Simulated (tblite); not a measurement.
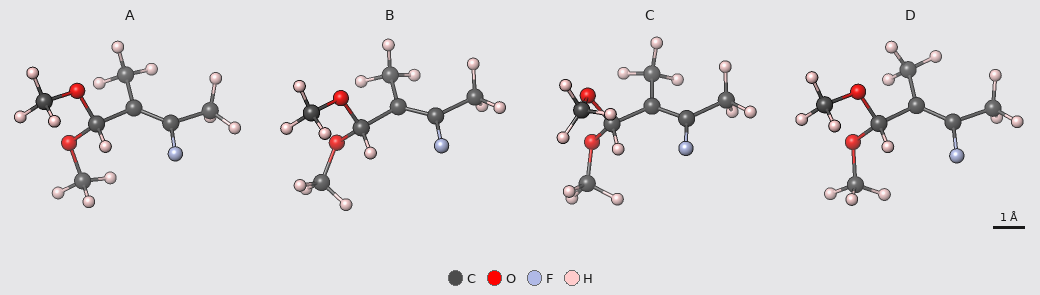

4 geometries from one relaxation of C7H13FO2, in shuffled order. A ball-and-stick model, seen from a free direction.

Computed with tblite 0.8.0, GFN2-xTB geometry optimisation, gas phase. 

**Put them in the order of the run, from the start to the converged end.**

C, B, D, A. They are steps 0, 81, 156, 242, at +67.6 kJ/mol, +8.16 kJ/mol, +3.57 kJ/mol relative to the last. The atom that moves furthest after the best rigid fit is an H atom (1.35 Å). Largest moves by element: H 1.35 Å, O 0.66 Å, C 0.65 Å, F 0.44 Å. Among the contacts that change: C–H 1.126 → 1.085 Å, C–O 1.390 → 1.419 Å, C–C 1.490 → 1.516 Å, C–O 1.379 → 1.404 Å. Among the angles between lasting bonds that change: C–C–C 119.0° → 128.1°, O–C–H 114.4° → 106.2°, C–C–F 120.7° → 112.5°. Groups turn about C–O by about 55°, C–O by about 45°, C–C by about 30°. The energy falls by 67.6 kJ/mol in 242 geometry steps.

The GFN2-xTB geometry optimisation behind this (23 atoms in its input) took 2.1 s on one thread of Arm Neoverse V1, with a peak memory of 0.16 GiB. The host was shared with other jobs, which can slow a run.
